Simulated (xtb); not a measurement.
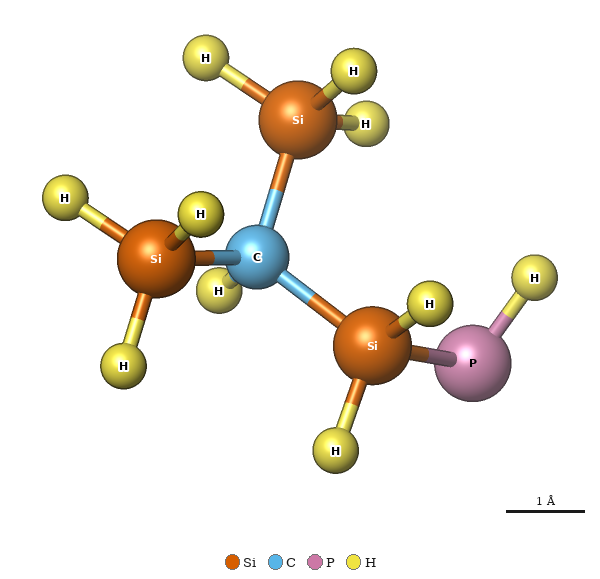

*The structure (ball-and-stick view, seen at a tilt).*

Bond lengths as drawn: C–H 1.10 Å, C–Si 1.90 to 1.91 Å, H–P 1.39 Å, H–Si 1.46 to 1.47 Å and P–Si 2.23 Å.

Single-point calculation of CH10PSi3

- system: CH10PSi3, multiplicity 2
- method: GFN1-xTB (xtb 6.7.1)

The geometry comes from this level: GFN2-xTB.

### The input (mol.coord)
```
$coord
     -1.778912584678      1.335639527624      2.532913308403  si
     -0.368402107996     -0.934847513852      0.123512499506  c
      2.367486683454     -2.853996674239      1.455656033799  si
      0.518824307516      0.682587973476     -2.982554742497  si
     -2.909573519564      2.304785570639     -4.802606664908  p
      0.073585935293      3.290844662468      3.172944649553  h
     -4.043087940898      2.539413966272      1.477085528052  h
     -2.490810210347     -0.049813180645      4.820426782263  h
     -1.864328205511     -2.286908761500     -0.341473510720  h
      4.448831037116     -1.170099519107      2.146218651521  h
      3.247154194467     -4.668738466239     -0.440892002136  h
      1.515314687554     -4.241320211371      3.695113772309  h
      2.460064366299      2.606423654651     -2.502602101364  h
      1.545474716503     -1.177318272903     -4.768043574088  h
     -2.721602461947      4.623347244726     -3.585717526955  h
$end
```

Run on 1 thread of Intel Xeon @ 2.70GHz, 189 GiB of memory available, shared host.

Launched with:
```bash
xtb mol.coord --scc -c 0 -u 1 --gfn1 --iterations 40 --parallel 1 > xtb.out
```

### What the program printed
```
* xtb version 6.7.1
   ID    Z sym.   atoms
    1   14 si     1, 3, 4
    2    6 c      2
    3   15 p      5
    4    1 h      6-15

           -------------------------------------------------
          |                Calculation Setup                |
           -------------------------------------------------

          program call               : xtb mol.coord --scc -c 0 -u 1 --gfn1 --iterations 40 --parallel 1
          coordinate file            : mol.coord
          omp threads                :                     1

########################################################################
[WARNING] Please study the warnings concerning your input carefully
-1- prog_main_parseArguments: The use of '--gfn1' is discouraged, please use '--gfn 1' next time
########################################################################

           -------------------------------------------------
          |                 G F N 1 - x T B                 |
           -------------------------------------------------

      * Hamiltonian:
        H0-scaling (s, p, d)           1.850000    2.250000    2.000000
        zeta-weighting                 0.000000
      * Dispersion:
        s8                             2.400000
        a1                             0.630000
        a2                             5.000000
        s9                             0.000000
      * Repulsion:
        kExp                           1.500000
        rExp                           1.000000
      * Coulomb:
        alpha                          2.000000
        third order                    atomic
        anisotropic                    false
      * Halogen bond correction:
        rad-scale                      1.300000
        damping                        0.440000

          ...................................................
          :                      SETUP                      :
          :.................................................:
          :  # basis functions                  64          :
          :  # atomic orbitals                  60          :
          :  # shells                           34          :
          :  # electrons                        31          :
          :  # halogen bonds                     0          :
          :  max. iterations                    40          :
          :  Hamiltonian                  GFN1-xTB          :
          :  restarted?                      false          :
          :  GBSA solvation                  false          :
          :  PC potential                    false          :
          :  electronic temp.          300.0000000     K    :
          :  accuracy                    1.0000000          :
          :  -> integral cutoff          0.2500000E+02      :
          :  -> integral neglect         0.1000000E-07      :
          :  -> SCF convergence          0.1000000E-05 Eh   :
          :  -> wf. convergence          0.2000000E-04 e    :
          :  Broyden damping             0.4000000          :
          :  net charge                          0          :
          :  unpaired electrons                  1          :
          ...................................................

 iter      E             dE          RMSdq      gap      omega  full diag
   1    -15.6469039 -0.156469E+02  0.619E+00    2.58       0.0  T
   2    -15.7039270 -0.570232E-01  0.384E+00    4.97       1.0  T
   3    -15.6659996  0.379274E-01  0.272E+00    2.45       1.0  T
   4    -15.7885153 -0.122516E+00  0.373E-01    3.91       1.0  T
   5    -15.7900886 -0.157338E-02  0.112E-01    4.17       1.0  T
   6    -15.7902141 -0.125466E-03  0.368E-02    4.14       1.0  T
   7    -15.7902112  0.291890E-05  0.188E-02    4.13       1.4  T
   8    -15.7902157 -0.447277E-05  0.233E-03    4.14      11.1  T
   9    -15.7902157 -0.333258E-07  0.521E-04    4.14      49.5  T
  10    -15.7902157 -0.578201E-08  0.267E-04    4.14      96.5  T
  11    -15.7902157 -0.462915E-09  0.112E-04    4.14     231.5  T
  12    -15.7902157 -0.199877E-09  0.158E-05    4.14    1637.5  T

   *** convergence criteria satisfied after 12 iterations ***

         #    Occupation            Energy/Eh            Energy/eV
      -------------------------------------------------------------
         1        2.0000           -0.7304127             -19.8755
       ...           ...                  ...                  ...
        10        2.0000           -0.4659949             -12.6804
        11        2.0000           -0.4607200             -12.5368
        12        2.0000           -0.4586134             -12.4795
        13        2.0000           -0.4393272             -11.9547
        14        2.0000           -0.4323585             -11.7651
        15        2.0000           -0.4028631             -10.9625
        16        1.0000           -0.3688148             -10.0360 (HOMO)
        17                         -0.2167107              -5.8970 (LUMO)
        18                         -0.2111483              -5.7456
        19                         -0.2064883              -5.6188
        20                         -0.1902874              -5.1780
        21                         -0.1828179              -4.9747
       ...                                ...                  ...
        60                          1.7975360              48.9134
      -------------------------------------------------------------
                  HL-Gap            0.1521041 Eh            4.1390 eV
             Fermi-level           -0.3393009 Eh           -9.2328 eV

 SCC (total)                   0 d,  0 h,  0 min,  0.026 sec
 SCC setup                      ...        0 min,  0.000 sec (  0.435%)
 Dispersion                     ...        0 min,  0.000 sec (  0.207%)
 classical contributions        ...        0 min,  0.000 sec (  0.085%)
 integral evaluation            ...        0 min,  0.007 sec ( 26.451%)
 iterations                     ...        0 min,  0.006 sec ( 24.990%)
 molecular gradient             ...        0 min,  0.012 sec ( 46.403%)
 printout                       ...        0 min,  0.000 sec (  1.386%)

         :::::::::::::::::::::::::::::::::::::::::::::::::::::
         ::                     SUMMARY                     ::
         :::::::::::::::::::::::::::::::::::::::::::::::::::::
         :: total energy             -15.660122900786 Eh    ::
         :: gradient norm              0.029339798957 Eh/a0 ::
         :: HOMO-LUMO gap              4.138963406796 eV    ::
         ::.................................................::
         :: SCC energy               -15.790215706292 Eh    ::
         :: -> electrostatic           0.009199596091 Eh    ::
         :: repulsion energy           0.137910876870 Eh    ::
         :: dispersion energy         -0.007818071364 Eh    ::
         :: halogen bond corr.         0.000000000000 Eh    ::
         :: add. restraining           0.000000000000 Eh    ::
         :: total charge              -0.000000000000 e     ::
         :::::::::::::::::::::::::::::::::::::::::::::::::::::

           -------------------------------------------------
          |                Property Printout                |
           -------------------------------------------------

    * Orbital Energies and Occupations

         #    Occupation            Energy/Eh            Energy/eV
      -------------------------------------------------------------
         1        2.0000           -0.7304127             -19.8755
       ...           ...                  ...                  ...
         4        2.0000           -0.6072315             -16.5236
         5        2.0000           -0.5628652             -15.3163
         6        2.0000           -0.4944875             -13.4557
         7        2.0000           -0.4861306             -13.2283
         8        2.0000           -0.4766999             -12.9717
         9        2.0000           -0.4714255             -12.8281
        10        2.0000           -0.4659949             -12.6804
        11        2.0000           -0.4607200             -12.5368
        12        2.0000           -0.4586134             -12.4795
        13        2.0000           -0.4393272             -11.9547
        14        2.0000           -0.4323585             -11.7651
        15        2.0000           -0.4028631             -10.9625
        16        1.0000           -0.3688148             -10.0360 (HOMO)
        17                         -0.2167107              -5.8970 (LUMO)
        18                         -0.2111483              -5.7456
        19                         -0.2064883              -5.6188
        20                         -0.1902874              -5.1780
        21                         -0.1828179              -4.9747
        22                         -0.1758739              -4.7858
        23                         -0.1590631              -4.3283
        24                         -0.1358940              -3.6979
        25                         -0.1256006              -3.4178
        26                         -0.1071811              -2.9165
        27                         -0.1042842              -2.8377
       ...                                ...                  ...
        60                          1.7975360              48.9134
      -------------------------------------------------------------
                  HL-Gap            0.1521041 Eh            4.1390 eV
             Fermi-level           -0.3393009 Eh           -9.2328 eV

  Mulliken/CM5 charges         n(s)   n(p)   n(d)
     1si    0.25521 -0.03762   1.291  1.898  0.555
     2c    -0.24992 -0.20346   1.074  3.176  0.000
     3si    0.26092 -0.03285   1.292  1.895  0.552
     4si    0.21141 -0.00355   1.259  1.866  0.664
     5p    -0.04388 -0.13063   1.810  3.207  0.027
     6h    -0.06961  0.01566   1.070  0.000  0.000
     7h    -0.07617  0.00882   1.076  0.000  0.000
     8h    -0.07052  0.01455   1.071  0.000  0.000
     9h     0.08635  0.15598   0.914  0.000  0.000
    10h    -0.06848  0.01717   1.068  0.000  0.000
    11h    -0.07066  0.01433   1.071  0.000  0.000
    12h    -0.07115  0.01377   1.071  0.000  0.000
    13h    -0.06955  0.01626   1.070  0.000  0.000
    14h    -0.07204  0.01382   1.072  0.000  0.000
    15h     0.04810  0.13774   0.952  0.000  0.000

Wiberg/Mayer (AO) data.
largest (>0.10) Wiberg bond orders for each atom

 ---------------------------------------------------------------------------
     #   Z sym  total        # sym  WBO       # sym  WBO       # sym  WBO
 ---------------------------------------------------------------------------
     1  14 si   4.145 --     2 c    1.002     6 h    0.928     8 h    0.927
                             7 h    0.926     3 si   0.135     4 si   0.125
     2   6 c    3.955 --     1 si   1.002     3 si   0.990     4 si   0.937
                             9 h    0.837
     3  14 si   4.134 --     2 c    0.990    10 h    0.929    11 h    0.927
                            12 h    0.925     1 si   0.135     4 si   0.127
     4  14 si   4.465 --     5 p    1.309     2 c    0.937    14 h    0.914
                            13 h    0.913     3 si   0.127     1 si   0.125
     5  15 p    2.409 --     4 si   1.309    15 h    0.932
     6   1 h    0.988 --     1 si   0.928
     7   1 h    0.991 --     1 si   0.926
     8   1 h    0.989 --     1 si   0.927
     9   1 h    0.993 --     2 c    0.837
    10   1 h    0.988 --     3 si   0.929
    11   1 h    0.989 --     3 si   0.927
    12   1 h    0.986 --     3 si   0.925
    13   1 h    0.990 --     4 si   0.913
    14   1 h    0.989 --     4 si   0.914
    15   1 h    1.006 --     5 p    0.932
 ---------------------------------------------------------------------------

Topologies differ in total number of bonds
Writing topology from bond orders to xtbtopo.mol

 dipole moment from electron density (au)
     X       Y       Z
  -0.1010  -0.0223   0.1452  total (Debye):    0.453

           -------------------------------------------------
          | TOTAL ENERGY              -15.660122900786 Eh   |
          | GRADIENT NORM               0.029339798957 Eh/α |
          | HOMO-LUMO GAP               4.138963406796 eV   |
           -------------------------------------------------

------------------------------------------------------------------------
------------------------------------------------------------------------
 total:
 *  cpu-time:     0 d,  0 h,  0 min,  0.037 sec
 * ratio c/w:     1.000 speedup
 SCF:
 *  cpu-time:     0 d,  0 h,  0 min,  0.026 sec
 * ratio c/w:     1.000 speedup
```

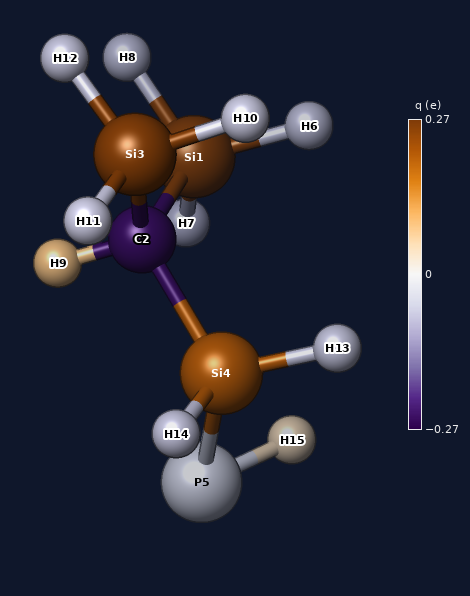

*Mulliken charges, as the colour of each atom (ball-and-stick view, seen at an oblique angle; atoms are numbered from 1 in the order of the input).*

By element: Si +0.21 to +0.26, C −0.25, P −0.04 and H −0.08 to +0.09 e.

### Key numbers

- outcome: converged
- electrons treated: 31
- total energy: −15.660123 hartree
- dispersion energy: −0.007818 hartree
- basis functions: 64
- dipole moment: 0.45 D
- peak memory: 0.071 GiB

Settings chosen away from the usual ones: method = gfn1-xtb; task = energy; x = {"max_iter": 40}. The record of the run, not the program, notes: no spin polarisation: high-spin states lie too high.
